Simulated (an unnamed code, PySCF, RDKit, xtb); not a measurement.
# C4H6FNSe: ranking a sample of isomers

A sample of isomers of C4H6FNSe is drawn. Aim: find which of them has the lowest free energy at 298.15 K, then its properties. The sample is small against all isomers, and the most stable one of this formula need not be in it.

The funnel: GFN2-xTB relaxations, single points with a density functional, relaxations at B3LYP/def2-SVP, harmonic vibrations (at GFN2-xTB), and a last energy at a higher level. All values are calculated.

### 1 Possible bonding patterns

Isomers were taken from a list of plausible structures; this is a sample, not all of them. That gives 5 candidates.

```csv
label,SMILES,spin
c294,C[Se][C@H](F)CC#N,singlet
c650,C[C@H](F)[Se]CC#N,singlet
c784,N#C[C@H](CF)C[SeH],singlet
c891,N#C[C@H]([SeH])CCF,singlet
c986,C[Se][C@](C)(F)C#N,singlet
```

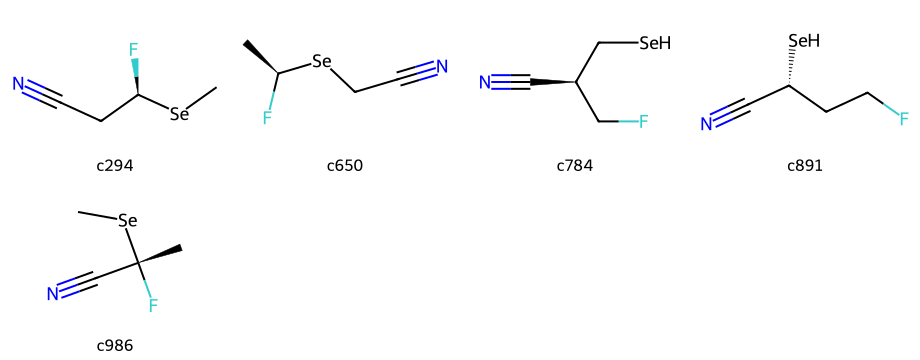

Structural formulas of the candidates.

Candidates are built by distance geometry, with a force field where one applies, in up to four conformers (letters a to d).

### 2 Cheap relaxation of all starts

All 18 starts are relaxed the same way. One of them, c891c (taken from a list of plausible isomers, embedded by distance geometry and UFF), in full:

File start.xyz:

```xyz
13
c891c
C      1.703006    -0.210495     1.373849
C      2.271330    -0.422017     0.013840
C      1.123915    -0.571164    -0.996650
C      0.237843    -1.806730    -0.806143
F      1.008730    -2.956687    -0.941655
N      1.321302     0.004230     2.448448
Se     3.496164     1.001161    -0.421519
H      2.836475    -1.383729     0.066621
H      2.322980     2.078859    -0.290745
H      1.583091    -0.615841    -2.002324
H      0.480893     0.357347    -0.952398
H     -0.218553    -1.817569     0.182158
H     -0.549991    -1.828667    -1.553231
```

On the command line:

```
$ xtb start.xyz --gfn 2 --opt
```

The program printed (excerpt; [...] marks lines left out):

```text
* xtb version 6.7.1
[...]
          :  # basis functions                  40          :
[...]
          :  # electrons                        40          :
[...]
          :  Hamiltonian                  GFN2-xTB          :
[...]
          :  net charge                          0          :
          :  unpaired electrons                  0          :
[...]
   *** convergence criteria satisfied after 12 iterations ***
[...]
   *** GEOMETRY OPTIMIZATION CONVERGED AFTER 11 ITERATIONS ***
[...]
   *** convergence criteria satisfied after 3 iterations ***
[...]
         ::                     SUMMARY                     ::
         :::::::::::::::::::::::::::::::::::::::::::::::::::::
         :: total energy             -22.401826016523 Eh    ::
         :: gradient norm              0.000553483268 Eh/a0 ::
         :: HOMO-LUMO gap              3.379375856641 eV    ::
         ::.................................................::
         :: SCC energy               -22.656106458490 Eh    ::
         :: -> isotropic ES            0.024024972821 Eh    ::
         :: -> anisotropic ES          0.002231025622 Eh    ::
         :: -> anisotropic XC          0.017082802601 Eh    ::
         :: -> dispersion             -0.009203955545 Eh    ::
         :: repulsion energy           0.254280441967 Eh    ::
         :: add. restraining           0.000000000000 Eh    ::
         :: total charge              -0.000000000000 e     ::
         :::::::::::::::::::::::::::::::::::::::::::::::::::::
[...]
        20        2.0000           -0.3938060             -10.7160 (HOMO)
        21                         -0.2696162              -7.3366 (LUMO)
[...]
          | TOTAL ENERGY              -22.401826016523 Eh   |
          | GRADIENT NORM               0.000553483268 Eh/α |
          | HOMO-LUMO GAP               3.379375856641 eV   |
           -------------------------------------------------
[...]
```

### 3 What the search left

18 of the 18 relaxations converged. 18 distinct structures remain:

```csv
label,start,SMILES after,spin,energy (kcal/mol)
c891c,drawn,N#C[C@H]([SeH])CCF,singlet,0.0
c650b,drawn,C[C@H](F)[Se]CC#N,singlet,0.1
c891b,drawn,N#C[C@H]([SeH])CCF,singlet,0.8
c891a,drawn,N#C[C@H]([SeH])CCF,singlet,0.9
c891d,drawn,N#C[C@H]([SeH])CCF,singlet,0.9
c784b,drawn,N#C[C@H](CF)C[SeH],singlet,1.3
c784c,drawn,N#C[C@H](CF)C[SeH],singlet,1.4
c294a,drawn,C[Se][C@H](F)CC#N,singlet,1.8
c650a,drawn,C[C@H](F)[Se]CC#N,singlet,1.9
c294b,drawn,C[Se][C@H](F)CC#N,singlet,2.0
c650d,drawn,C[C@H](F)[Se]CC#N,singlet,2.0
c784a,drawn,N#C[C@H](CF)C[SeH],singlet,2.0
c650c,drawn,C[C@H](F)[Se]CC#N,singlet,2.2
c784d,drawn,N#C[C@H](CF)C[SeH],singlet,2.8
c294c,drawn,C[Se][C@H](F)CC#N,singlet,3.1
c986b,drawn,C[Se][C@](C)(F)C#N,singlet,4.7
c986a,drawn,C[Se][C@](C)(F)C#N,singlet,4.8
c294d,drawn,C[Se][C@H](F)CC#N,singlet,5.0
```

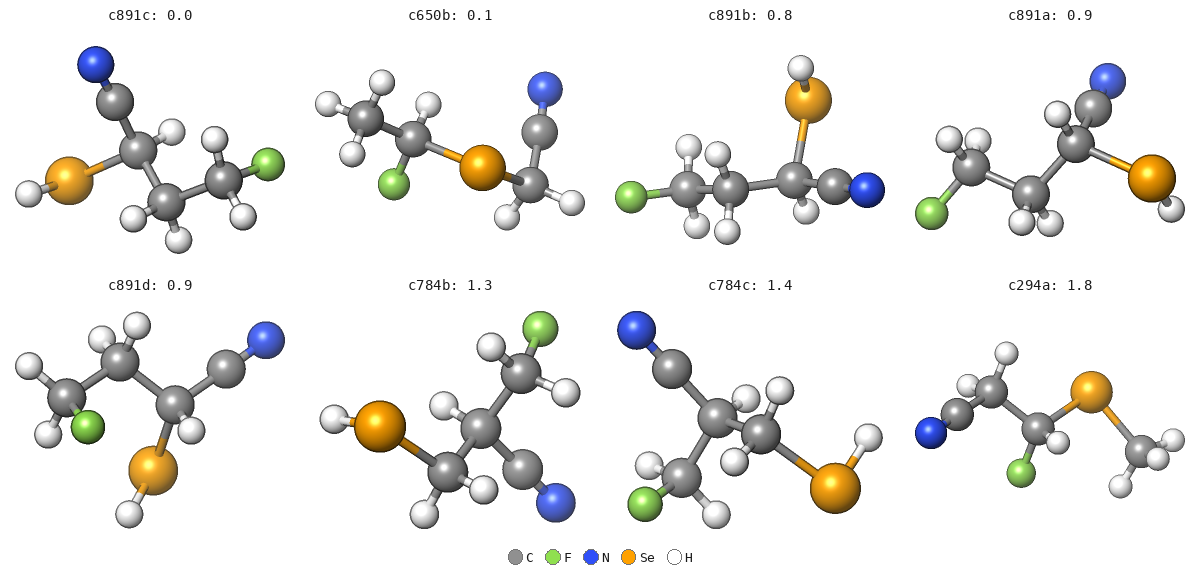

The 8 lowest minima that did not fall apart, with their GFN2-xTB energies in kcal/mol.

### 4 Single points on the low minima

A choice of the minima (the low ones first, few conformers of a pattern, up to a cap) and the lowest that fell apart get a single point at r2SCAN-D4/def2-SVP on the tight-binding geometry, and one at HF/STO-3G for comparison. The lowest singlets are also tried as triplets at the same geometry (label ending in t). Within 30 kcal/mol but not screened, among others: c891a, c891d, c650d, c784a, c650c, c784d, c294c, c294d. The first, c891c:

File input.yaml:

```yaml
basis:
  gaussian: {orbitals: def2-SVP}
crystal:
  periodic: [false, false, false]
  atoms:
    - symbol: C
      position_ang: [1.687464, -0.201931, 1.331498]
    - symbol: C
      position_ang: [2.209993, -0.442057, 0.016755]
    - symbol: C
      position_ang: [1.097526, -0.566802, -1.025512]
    - symbol: C
      position_ang: [0.251127, -1.809088, -0.773438]
    - symbol: F
      position_ang: [1.018165, -2.937495, -0.927775]
    - symbol: N
      position_ang: [1.242837, 0.018327, 2.361825]
    - symbol: Se
      position_ang: [3.478650, 1.045779, -0.429641]
    - symbol: H
      position_ang: [2.836034, -1.341872, 0.024669]
    - symbol: H
      position_ang: [2.509841, 2.099478, -0.197579]
    - symbol: H
      position_ang: [1.547609, -0.634795, -2.018619]
    - symbol: H
      position_ang: [0.448792, 0.310986, -0.993568]
    - symbol: H
      position_ang: [-0.143565, -1.830376, 0.248000]
    - symbol: H
      position_ang: [-0.567288, -1.881457, -1.496366]
hamiltonian: {xc: {name: r2SCAN}, dispersion: d4}
scf: {lower_state_search: off}
```

On the command line:

```
$ dft run input.yaml --threads 2 --pin off --max-ram 5220MiB --events-out events.jsonl --progress --plain --runs-dir runs
```

The program printed (excerpt; [...] marks lines left out):

```text
Warning: RAYON_NUM_THREADS=2 ignored (pool sized by the plan → 2); use --threads N
Functional definition: r2SCAN
  name "r2SCAN"
[...]
1646 factors; their error is unknown
[...]
mean field -73782.32583572 eV, -2711.4504630060 hartree, gradient 2.1e-6 eV, S^2 0.000000; 0 other end points of the search recorded, 0 dependent functions left out
reference -73782.32584475 eV, -2711.4504633379 hartree; 40, 40 occupied and 106, 106 virtual orbitals, 1646 factors
Total energy: -73782.41114404 eV, -2711.4535980290 hartree
Checks for a lower state left out: stability, starts, cluster_reference, orbital_swaps, neighbouring_geometries, increment
```

Wall time 2.5 s (2 threads of Intel Xeon at 2.70GHz, shared host).

Relative energies in kcal/mol, each column from its lowest structure that stays in one piece:

```csv
label,SMILES,spin,GFN2-xTB,HF/STO-3G,r2SCAN-D4/def2-SVP
c650b,C[C@H](F)[Se]CC#N,singlet,0.1,0.1,0.0
c891c,N#C[C@H]([SeH])CCF,singlet,0.0,6.4,1.6
c784c,N#C[C@H](CF)C[SeH],singlet,1.4,6.0,1.8
c650a,C[C@H](F)[Se]CC#N,singlet,1.9,0.8,2.0
c294a,C[Se][C@H](F)CC#N,singlet,1.8,0.0,2.4
c294b,C[Se][C@H](F)CC#N,singlet,2.0,0.4,2.4
c784b,N#C[C@H](CF)C[SeH],singlet,1.3,6.4,3.4
c891b,N#C[C@H]([SeH])CCF,singlet,0.8,7.5,4.0
c986a,C[Se][C@](C)(F)C#N,singlet,4.8,2.4,4.4
c986b,C[Se][C@](C)(F)C#N,singlet,4.7,4.1,4.7
c650bt,C[C@H](F)[Se]CC#N,triplet,–,–,93.4
c891ct,N#C[C@H]([SeH])CCF,triplet,–,–,96.4
c784ct,N#C[C@H](CF)C[SeH],triplet,–,–,109.0
```

### 5 Third filter: density-functional geometries

5 candidates are relaxed at B3LYP/def2-SVP (chosen among the lowest in one piece, one conformer a pattern). The first, c650b:

File input.yaml:

```yaml
crystal:
  periodic: [false, false, false]
  atoms:
    - symbol: C
      position_ang: [0.126680, 1.207239, -0.732514]
    - symbol: C
      position_ang: [0.639638, -0.212380, -0.784247]
    - symbol: C
      position_ang: [1.063814, -2.903435, 0.335987]
    - symbol: C
      position_ang: [2.463363, -2.645557, 0.202822]
    - symbol: F
      position_ang: [0.117605, -0.880983, -1.857922]
    - symbol: "N"
      position_ang: [3.571454, -2.386194, 0.088229]
    - symbol: Se
      position_ang: [0.122555, -1.227543, 0.846611]
    - symbol: H
      position_ang: [0.559552, 1.719181, 0.123797]
    - symbol: H
      position_ang: [0.405838, 1.731493, -1.644227]
    - symbol: H
      position_ang: [-0.958643, 1.211842, -0.642643]
    - symbol: H
      position_ang: [1.731262, -0.271233, -0.875006]
    - symbol: H
      position_ang: [0.870985, -3.624235, 1.132708]
    - symbol: H
      position_ang: [0.637517, -3.251218, -0.608322]
basis:
  gaussian:
    orbitals: def2-SVP
hamiltonian:
  xc: {name: B3LYP}
scf:
  lower_state_search: off
relax:
  f_tol: 0.006
```

On the command line:

```
$ dft run input.yaml --threads 2 --pin off --max-ram 5220MiB --events-out events.jsonl --progress --plain --runs-dir runs
```

The program printed (excerpt; [...] marks lines left out):

```text
Warning: RAYON_NUM_THREADS=2 ignored (pool sized by the plan → 2); use --threads N
[...]
Functional definition: B3LYP
  name "B3LYP"
[...]
1615 factors; integrals over basis functions are off by at most 3.6e-4 eV
[...]
mean field -73788.08431111 eV, -2711.6620830734 hartree, gradient 3.4e-6 eV, S^2 0.000000; 0 other end points of the search recorded, 0 dependent functions left out
[...]
Atom 9 at    -1.016751     1.203953    -0.584587 Å, force     0.000015    -0.000028    -0.000099 eV/Å
Atom 10 at     1.717940    -0.208335    -0.914995 Å, force    -0.000190     0.000099    -0.000091 eV/Å
Atom 11 at     0.782078    -3.622119     1.042471 Å, force     0.000332    -0.000106     0.000248 eV/Å
Atom 12 at     0.696664    -3.113181    -0.668159 Å, force    -0.000236    -0.000107     0.000153 eV/Å
Dipole moment:    -0.551141     0.213979     0.037833 e Å
Checks for a lower state left out: stability, starts, cluster_reference, orbital_swaps, neighbouring_geometries, increment
```

Wall time 59 s (2 threads of Intel Xeon at 2.70GHz, shared host).

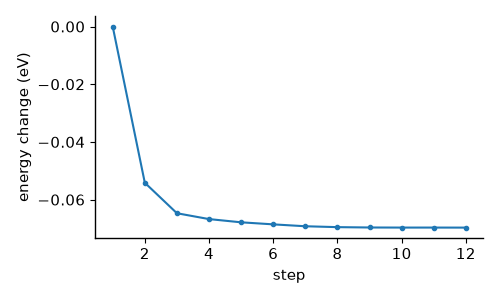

Energy along the run, all evaluated steps.

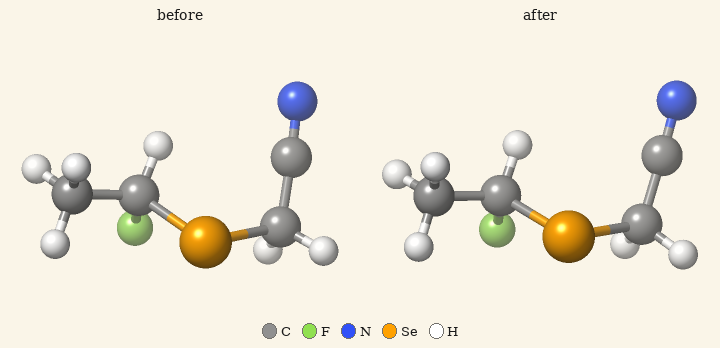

Before and after, at one scale.

After the run. Bond lengths: C1–C2 1.513 Å, C3–C4 1.455 Å, C2–F5 1.381 Å, C4–N6 1.160 Å, C2–Se7 1.981 Å, C3–Se7 1.984 Å, C1–H8 1.100 Å, C1–H9 1.101 Å, C1–H10 1.101 Å, C2–H11 1.102 Å, C3–H12 1.100 Å, C3–H13 1.099 Å. Some angles: C1–C2–F5 110.1°, C1–C2–Se7 110.7°, F5–C2–Se7 109.3°, C3–C4–N6 178.3°, C4–C3–Se7 113.4°, C2–Se7–C3 94.9°, C1–C2–H11 112.1°, F5–C2–H11 107.4°, Se7–C2–H11 107.1°, C2–C1–H8 110.8°.

### 6 After refinement

```csv
label,spin,r2SCAN-D4/def2-SVP (kcal/mol),"B3LYP/def2-SVP, relaxed (kcal/mol)",time
c650b,singlet,0.0,0.0,59 s
c891c,singlet,1.6,1.2,44 s
c784c,singlet,1.8,1.7,46 s
c294a,singlet,2.4,1.8,58 s
c986a,singlet,4.4,5.3,53 s
```

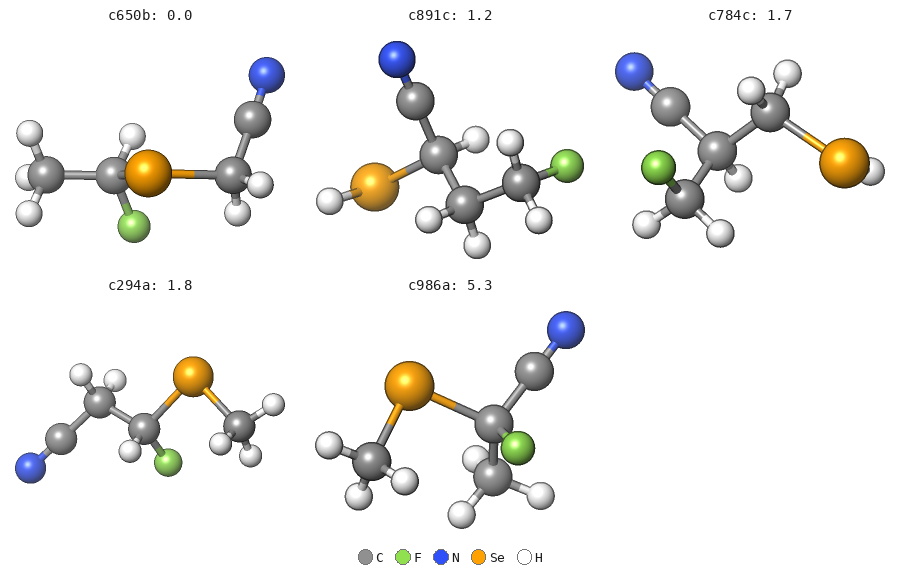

The relaxed structures, with energies at B3LYP/def2-SVP in kcal/mol.

### 7 Vibrations and thermal terms

The lowest few in one piece go on as finalists. In this search the thermal terms come from GFN2-xTB at its own nearest minimum. The first, c650b:

File start.xyz:

```xyz
13
c650b
C      0.073382     1.213424    -0.736024
C      0.623428    -0.195115    -0.789118
C      1.097525    -2.853578     0.322016
C      2.549058    -2.760640     0.275565
F      0.076377    -0.879076    -1.856652
N      3.702781    -2.656926     0.221689
Se     0.218614    -1.167945     0.888951
H      0.545257     1.787470     0.075189
H      0.285268     1.719046    -1.691073
H     -1.016751     1.203953    -0.584587
H      1.717940    -0.208335    -0.914995
H      0.782078    -3.622119     1.042471
H      0.696664    -3.113181    -0.668159
```

On the command line:

```
$ xtb start.xyz --gfn 2 --ohess tight
```

The program printed (excerpt; [...] marks lines left out):

```text
[...]
         ::                     SUMMARY                     ::
         :::::::::::::::::::::::::::::::::::::::::::::::::::::
         :: total energy             -22.401720442858 Eh    ::
         :: gradient norm              0.000176389875 Eh/a0 ::
         :: HOMO-LUMO gap              3.332460801168 eV    ::
         ::.................................................::
         :: SCC energy               -22.661662975506 Eh    ::
         :: -> isotropic ES            0.022802905437 Eh    ::
         :: -> anisotropic ES          0.001656902641 Eh    ::
         :: -> anisotropic XC          0.018277878760 Eh    ::
         :: -> dispersion             -0.008914516303 Eh    ::
         :: repulsion energy           0.259942532648 Eh    ::
         :: add. restraining           0.000000000000 Eh    ::
         :: total charge               0.000000000000 e     ::
         :::::::::::::::::::::::::::::::::::::::::::::::::::::
[...]
          | TOTAL ENERGY              -22.401720442853 Eh   |
          | TOTAL ENTHALPY            -22.300775130773 Eh   |
          | TOTAL FREE ENERGY         -22.345685435511 Eh   |
          | GRADIENT NORM               0.000176268715 Eh/α |
[...]
```

### 8 Zero-point energy and free-energy terms

As xtb prints them, at 298.15 K, with its own treatment of low modes:

```csv
label,SMILES,spin,lowest mode (cm⁻¹),zero-point (kcal/mol),G − E (kcal/mol)
c650b,C[C@H](F)[Se]CC#N,singlet,40,57.1,35.2
c891c,N#C[C@H]([SeH])CCF,singlet,53,56.1,34.1
c784c,N#C[C@H](CF)C[SeH],singlet,54,56.1,34.2
c294a,C[Se][C@H](F)CC#N,singlet,46,56.9,34.8
c986a,C[Se][C@](C)(F)C#N,singlet,45,56.6,34.8
```

### 9 Energies at the top level

Each finalist gets a single point at CCSD(T)/def2-SVP + MP2/def2-TZVPP - MP2/def2-SVP.

c650b, CCSD(T)/def2-SVP:

File input.yaml:

```yaml
crystal:
  periodic: [false, false, false]
  atoms:
    - {symbol: C, position_ang: [0.073382, 1.213424, -0.736024]}
    - {symbol: C, position_ang: [0.623428, -0.195115, -0.789118]}
    - {symbol: C, position_ang: [1.097525, -2.853578, 0.322016]}
    - {symbol: C, position_ang: [2.549058, -2.760640, 0.275565]}
    - {symbol: F, position_ang: [0.076377, -0.879076, -1.856652]}
    - {symbol: "N", position_ang: [3.702781, -2.656926, 0.221689]}
    - {symbol: Se, position_ang: [0.218614, -1.167945, 0.888951]}
    - {symbol: H, position_ang: [0.545257, 1.787470, 0.075189]}
    - {symbol: H, position_ang: [0.285268, 1.719046, -1.691073]}
    - {symbol: H, position_ang: [-1.016751, 1.203953, -0.584587]}
    - {symbol: H, position_ang: [1.717940, -0.208335, -0.914995]}
    - {symbol: H, position_ang: [0.782078, -3.622119, 1.042471]}
    - {symbol: H, position_ang: [0.696664, -3.113181, -0.668159]}
basis:
  gaussian: {orbitals: def2-SVP}
correlation: {method: ccsd_t, frozen_orbitals: {Se: 9, C: 1, F: 1, H: 0, "N": 1}}
```

On the command line:

```
$ dft run input.yaml --threads 2 --pin off --max-ram 5220MiB --events-out events.jsonl --progress --plain --runs-dir runs
```

The program printed (excerpt; [...] marks lines left out):

```text
Warning: RAYON_NUM_THREADS=2 ignored (pool sized by the plan → 2); use --threads N
Functional definition: HF
  name "HF"
[...]
1477 factors; integrals over basis functions are off by at most 1.2e-3 eV
[...]
mean field -73692.12517600 eV, -2708.1356499015 hartree, gradient 1.7e-6 eV, S^2 0.000000; 0 other end points of the search recorded, 0 dependent functions left out
15 core orbitals not correlated: weight in the atoms' cores, before any rotation towards them, 1.000 or more for the frozen orbitals, at most 0.000 for the correlated occupied ones
reference -73692.12517600 eV, -2708.1356499015 hartree; 25, 25 occupied and 106, 106 virtual orbitals, 1477 factors
second order -30.45624685 eV of doubles, -0.00000000 eV of singles
cycle   1  -30.56566534 eV  change   -1.1e-1 eV  update   1.3e-1
[...]
cycle   9  -31.59772091 eV  change   -8.5e-7 eV  update   3.6e-5
perturbative correction -1.02998484 eV, -0.0378512447 hartree
Total energy: -73724.75288175 eV, -2709.3346959719 hartree
```

Run time: 67 s. Hardware: 2 threads of Intel Xeon at 2.70GHz, shared host; peak memory 1.3 GiB.

### 10 c650b at MP2/def2-TZVPP

Edit input.yaml of step 9 so:

```diff
@@ -8,3 +8,3 @@
     - {symbol: F, position_ang: [0.076377, -0.879076, -1.856652]}
-    - {symbol: "N", position_ang: [3.702781, -2.656926, 0.221689]}
+    - {symbol: N, position_ang: [3.702781, -2.656926, 0.221689]}
     - {symbol: Se, position_ang: [0.218614, -1.167945, 0.888951]}
@@ -17,3 +17,9 @@
 basis:
-  gaussian: {orbitals: def2-SVP}
-correlation: {method: ccsd_t, frozen_orbitals: {Se: 9, C: 1, F: 1, H: 0, "N": 1}}
+  gaussian:
+    orbitals: def2-TZVPP
+correlation:
+  method: mp2
+  frozen_orbitals: {Se: 9, C: 1, F: 1, H: 0, "N": 1}
+magnetization:
+  spin_polarized: false
+  initial_magnetization: 0
```

On the command line:

```
$ dft run input.yaml --threads 2 --pin off --max-ram 5220MiB --events-out events.jsonl --progress --plain --runs-dir runs
```

The program printed (excerpt; [...] marks lines left out):

```text
Warning: RAYON_NUM_THREADS=2 ignored (pool sized by the plan → 2); use --threads N
[... 2 set-up lines as earlier in the session ...]
[...]
1960 factors; integrals over basis functions are off by at most 1.2e-3 eV
[...]
mean field -73710.18438181 eV, -2708.7993134742 hartree, gradient 1.5e-6 eV, S^2 0.000000; 0 other end points of the search recorded, 0 dependent functions left out
15 core orbitals not correlated: weight in the atoms' cores, before any rotation towards them, 1.000 or more for the frozen orbitals, at most 0.000 for the correlated occupied ones
reference -73710.18438181 eV, -2708.7993134742 hartree; 25, 25 occupied and 278, 278 virtual orbitals, 1960 factors
second order -37.36148140 eV of doubles, -0.00000000 eV of singles
Total energy: -73747.54586322 eV, -2710.1723225912 hartree
```

Wall time 23 s (2 threads of Intel Xeon at 2.70GHz, shared host); peak memory 1.1 GiB.

(Part 1 of 2 ends here.)
